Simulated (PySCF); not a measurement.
# AlH3Se (SMILES [AlH2][SeH]) at 3 levels

We compute a comparison of 3 runs (HF/STO-3G, HF/3-21G, HF/6-31G*) of AlH3Se. The job is set up through a Python script.

The calculation is run with PySCF 2.14.0.

**1. Starting point**

AlH3Se: 5 atoms, total charge 0, spin state singlet. As SMILES, `[AlH2][SeH]`. The shape is that of a PBE0-D4/def2-TZVP optimisation.

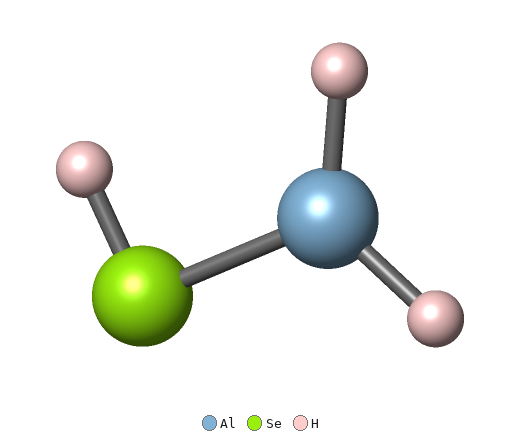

The structure, seen from a chosen angle (aluminium light blue, selenium green, hydrogen pink).

**2. The energy at HF/STO-3G (run 1)**

Contents of job.py:

```python
# [AlH2][SeH]
from pyscf import gto, scf

molecule = gto.Mole()
molecule.atom = '''
Al    -0.822409    -1.002878     0.315206
Se     1.644629     2.544705     0.988138
H     -2.337213    -2.027109     2.674151
H     -0.895919    -2.231767    -2.405243
H      2.505021     2.577775    -1.650676
'''
molecule.basis = 'sto-3g'
molecule.max_memory = 1860
molecule.verbose = 4
molecule.unit = 'bohr'
molecule.spin = 0
molecule.build()

mf = scf.RHF(molecule)
mf.conv_tol = 1e-10
mf.kernel()
if not mf.converged:
    mf = mf.newton().run(mf.mo_coeff, mf.mo_occ)

etot = mf.e_tot
print('Final energy', etot)
```

The run is started by

```sh
$ OMP_NUM_THREADS=1 python job.py
```

What it wrote:

```text
PySCF version 2.14.0

[... 55 lines left out ...]
converged SCF energy = -2614.34243369266
Final energy -2614.3424336926582
```

Run time: 0.7 s. Hardware: 1 thread of Arm Neoverse V1, shared host; peak memory 0.099 GiB.

**3. The energy at HF/3-21G (run 2)**

Contents of run.py:

```python
from pyscf import gto

mol = gto.Mole()
mol.atom = '''
Al    -0.822409    -1.002878     0.315206
Se     1.644629     2.544705     0.988138
H     -2.337213    -2.027109     2.674151
H     -0.895919    -2.231767    -2.405243
H      2.505021     2.577775    -1.650676
'''
mol.verbose = 3
mol.spin = 0
mol.unit = 'bohr'
mol.max_memory = 1860
mol.basis = '3-21g'
mol.build()

mf = mol.RHF()
mf.conv_tol = 1e-10
mf.kernel()
if not mf.converged:
    mf = mf.newton().run(mf.mo_coeff, mf.mo_occ)

e_tot = mf.e_tot
print('Final energy', e_tot)
```

The run is started by

```sh
$ OMP_NUM_THREADS=1 python run.py
```

What it wrote:

```text
converged SCF energy = -2630.81243049592
Final energy -2630.812430495916
```

It took 0.89 s on 1 thread of Arm Neoverse V1, shared host; peak memory 0.12 GiB.

**4. A single-point energy at HF/6-31G(d) (spherical functions) (run 3)**

Contents of input.py:

```python
from pyscf import gto, scf

mol = gto.Mole()
mol.atom = '''
Al  -0.435200  -0.530700   0.166800
Se   0.870300   1.346600   0.522900
H   -1.236800  -1.072700   1.415100
H   -0.474100  -1.181000  -1.272800
H    1.325600   1.364100  -0.873500
'''
mol.basis = '6-31g*'
mol.max_memory = 1860
mol.verbose = 3
mol.charge = 0
mol.spin = 0
mol.build()

mf = scf.RHF(mol)
mf.conv_tol = 1e-10
mf.kernel()
if not mf.converged:
    mf = mf.newton().run(mf.mo_coeff, mf.mo_occ)

etot = mf.e_tot
print('E = %.10f Eh' % etot)
```

The run is started by

```sh
$ OMP_NUM_THREADS=1 python input.py
```

What it wrote:

```text
converged SCF energy = -2643.21517162405
E = -2643.2151716240 Eh
```

It took 1.2 s on 1 thread of Arm Neoverse V1, shared host; peak memory 0.11 GiB.

**5. Overview of the runs**

```
run                            level   energy (Eh)  dipole moment (D)  HOMO energy (eV)  LUMO energy (eV)  wall time
  1                        HF/STO-3G  -2614.342434               2.49             -6.78              8.17      0.7 s
  2                         HF/3-21G  -2630.812430               1.71             -9.75              1.03     0.89 s
  3  HF/6-31G* (spherical functions)  -2643.215172               1.38             -9.78              1.13      1.2 s
```

**6. Results**

| quantity | value |
| --- | --- |
| run 3: total energy | -2643.21517 Eh |
| run 3: dipole moment | 1.38 D |
| run 3: HOMO energy | -9.78 eV |
| run 3: LUMO energy | 1.13 eV |
| run 3: HOMO–LUMO gap | 10.91 eV |

In words: The dipole moment (its size) runs from 1.38 D (HF/6-31G*) to 2.49 D (HF/STO-3G). The HOMO–LUMO gap runs from 10.78 eV (HF/3-21G) to 14.96 eV (HF/STO-3G). In run 1 the basis is minimal, so the values are rough. All runs together took 2.8 s, the longest 1.2 s.
